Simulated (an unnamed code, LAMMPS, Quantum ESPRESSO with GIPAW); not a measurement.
# Si15H4O28: predicting 17O parameters site by site

The model is an amorphous silica with Si-H groups of 47 atoms, Si15H4O28, relaxed by DFT.

```
Si H O
1.0
     8.15452   -0.71551   -0.14923
    -0.71551    9.25344    0.07624
    -0.14923    0.07624    8.56083
Si H O
15 4 28
Direct
  0.90634 0.34018 0.50986
  0.60990 0.39604 0.98305
  0.41222 0.52437 0.46390
  0.27755 0.71248 0.68693
  0.42773 0.01082 0.53409
  0.09772 0.10924 0.65719
  0.94624 0.47980 0.17393
  0.94207 0.80728 0.57428
  0.04360 0.79640 0.21826
  0.17837 0.05636 0.01512
  0.71005 0.11572 0.89395
  0.43047 0.80862 0.27941
  0.45590 0.85891 0.95069
  0.71399 0.53413 0.67105
  0.27568 0.36437 0.15828
  0.57156 0.11060 0.59561
  0.80749 0.11301 0.04298
  0.76411 0.23088 0.45860
  0.81115 0.16225 0.75831
  0.05674 0.25975 0.57870
  0.96117 0.44963 0.36185
  0.31814 0.40393 0.34199
  0.94388 0.97528 0.62574
  0.56355 0.45900 0.55305
  0.76816 0.39549 0.10603
  0.76977 0.70554 0.62228
  0.49346 0.67562 0.37742
  0.65603 0.52388 0.85090
  0.32984 0.97269 0.97913
  0.08854 0.74318 0.67460
  0.23377 0.18785 0.13869
  0.28643 0.56139 0.59678
  0.03781 0.93786 0.10247
  0.57835 0.23317 0.90694
  0.35210 0.71275 0.86671
  0.52968 0.81150 0.11850
  0.12067 0.12308 0.84788
  0.26154 0.07972 0.56758
  0.23117 0.76357 0.25071
  0.46425 0.97444 0.35185
  0.61019 0.95000 0.85737
  0.96288 0.81394 0.38594
  0.94249 0.65169 0.13400
  0.39963 0.84700 0.60879
  0.44114 0.42745 0.06166
  0.11009 0.43096 0.09762
  0.86426 0.44156 0.65303
```

Atoms are numbered through the whole cell, in this order.

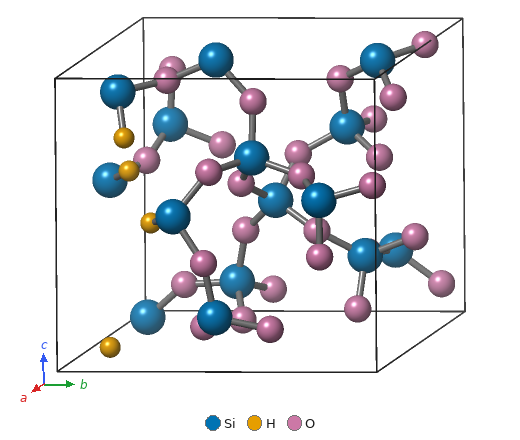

The relaxed model (silicon blue, hydrogen orange, oxygen pink). Bonds to atoms that aren't drawn are left out.

| atom | surroundings | mean bond (Å) | bridge angle (°) |
| --- | --- | --- | --- |
| O20 | bridging Si-O-Si | 1.624 | 143 |
| O21 | bridging Si-O-Si | 1.635 | 147 |
| O22 | bridging Si-O-Si | 1.628 | 146 |
| O23 | bridging Si-O-Si | 1.631 | 131 |
| O24 | bridging Si-O-Si | 1.632 | 132 |
| O25 | bridging Si-O-Si | 1.635 | 148 |
| O26 | bridging Si-O-Si | 1.629 | 135 |
| O27 | bridging Si-O-Si | 1.626 | 138 |
| O28 | bridging Si-O-Si | 1.628 | 137 |
| O29 | bridging Si-O-Si | 1.615 | 168 |
| O30 | bridging Si-O-Si | 1.626 | 149 |
| O31 | bridging Si-O-Si | 1.627 | 145 |
| O32 | bridging Si-O-Si | 1.633 | 131 |
| O33 | bridging Si-O-Si | 1.641 | 135 |
| O34 | bridging Si-O-Si | 1.648 | 129 |
| O35 | bridging Si-O-Si | 1.638 | 123 |
| O36 | bridging Si-O-Si | 1.621 | 123 |
| O37 | bridging Si-O-Si | 1.638 | 149 |
| O38 | bridging Si-O-Si | 1.632 | 159 |
| O39 | bridging Si-O-Si | 1.627 | 155 |
| O40 | bridging Si-O-Si | 1.649 | 124 |
| O41 | bridging Si-O-Si | 1.638 | 128 |
| O42 | bridging Si-O-Si | 1.625 | 159 |
| O43 | bridging Si-O-Si | 1.627 | 130 |
| O44 | bridging Si-O-Si | 1.620 | 149 |
| O45 | bridging Si-O-Si | 1.631 | 148 |
| O46 | bridging Si-O-Si | 1.644 | 138 |
| O47 | bridging Si-O-Si | 1.632 | 131 |

Q: Estimate the NMR parameters of these atoms (PBE; GIPAW shieldings, PAW field gradients).

Shifts follow from reference lines fitted to measured solids with this functional and these files. 17O: δ = (263.5 − σ) / 1.182, zero at liquid water, fitted to 7 measured sites in Al2O3, Li2SO4·H2O, MgO, Na2Si2O5 and SiO2, with a scatter of 5.0 ppm (standard error over the points kept). Those crystals were relaxed in atoms and cell by the unnamed code on the PAW set used for this model (soft_1). The σ that goes into the line is σ_iso plus the shape term of a spherical sample, 6.9 ppm here. No line is used for 1H: its fit to 5 measured sites scatters by 1.0 ppm, over our bar.

σ_iso holds no macroscopic shape term. C_Q is for 17O.

| atom | σ_iso (ppm) | δ_iso (ppm) | C_Q (MHz) | η_Q |
| --- | --- | --- | --- | --- |
| O20 | 197.8 | 49.8 | -6.14 | 0.19 |
| O21 | 191.3 | 55.3 | -6.10 | 0.19 |
| O22 | 211.0 | 38.6 | -6.53 | 0.19 |
| O23 | 196.8 | 50.6 | -5.71 | 0.47 |
| O24 | 200.0 | 47.9 | -5.43 | 0.41 |
| O25 | 206.8 | 42.2 | -6.51 | 0.10 |
| O26 | 207.6 | 41.5 | -6.08 | 0.30 |
| O27 | 196.0 | 51.3 | -6.02 | 0.31 |
| O28 | 206.3 | 42.6 | -5.97 | 0.27 |
| O29 | 191.4 | 55.2 | -6.47 | 0.11 |
| O30 | 203.8 | 44.7 | -6.26 | 0.21 |
| O31 | 209.8 | 39.6 | -6.30 | 0.21 |
| O32 | 203.2 | 45.3 | -5.76 | 0.30 |
| O33 | 206.2 | 42.7 | -6.34 | 0.28 |
| O34 | 197.8 | 49.8 | -5.46 | 0.38 |
| O35 | 196.0 | 51.3 | -5.56 | 0.35 |
| O36 | 205.8 | 43.0 | -4.84 | 0.63 |
| O37 | 206.8 | 42.1 | -6.71 | 0.10 |
| O38 | 195.7 | 51.5 | -6.50 | 0.12 |
| O39 | 191.8 | 54.9 | -6.07 | 0.10 |
| O40 | 180.6 | 64.4 | -5.38 | 0.26 |
| O41 | 198.8 | 49.0 | -5.60 | 0.43 |
| O42 | 209.5 | 39.9 | -6.70 | 0.12 |
| O43 | 203.4 | 45.1 | -5.51 | 0.44 |
| O44 | 165.8 | 76.9 | -5.81 | 0.06 |
| O45 | 212.6 | 37.3 | -6.66 | 0.07 |
| O46 | 203.2 | 45.2 | -6.45 | 0.17 |
| O47 | 189.1 | 57.2 | -5.24 | 0.33 |

The shares of structural units belong to this one small cell, cooled at 20 K/ps, and are not those of a real glass. The Si-H groups were made from Si-F groups after the quench, so their surroundings are those of a fluorinated melt. In tests on four oxide crystals this set-up gave field gradients 4 to 9 % above those of a second PAW code at oxygen, and 6 % below at Al in corundum. The response used a single k-point, (¼, ¼, ¼). In tests on three oxide cells of about 25 atoms that left errors of 1 to 3.5 ppm on Si and Al, under 1 ppm on B, Li and H and 5 to 12 ppm on O (r.m.s., against a shifted 2×2×2 mesh); other nuclei were not tested. Spans missed by up to 10 ppm on Si and Al and by tens of ppm on O, so none are given for anions. The reference line of 17O has a scatter of 5.0 ppm.

Measured cost of this study's runs, whether or not they are used above (PBE, Si15H4O28, 47 atoms), on shared hosts:

| program | run | k-mesh | cutoff | hardware | wall time |
| --- | --- | --- | --- | --- | --- |
| unnamed code | SCF and fields at the nuclei | 2×2×2 | 420 eV | 4 threads of Arm Neoverse V1 | 32 s |

Each time is that of one step. Some steps read the files of earlier runs, which need not all be listed here.

[Logs are printed without paths, hosts, clocks, repeated set-up lines and the standing remarks that a program may print on its own settings, such as how far it seeks lower states.]

[Hosts, paths, dates, database ids (printed as entryN), source tags and the programs' standing remarks are cut or masked in the printed files.]

[Where a shifted k mesh is named, it is that of the shielding runs; field gradients and relaxations by the unnamed code can have run on the unshifted mesh.]

[This study's Quantum ESPRESSO runs used a patched development version (8.0dev).]
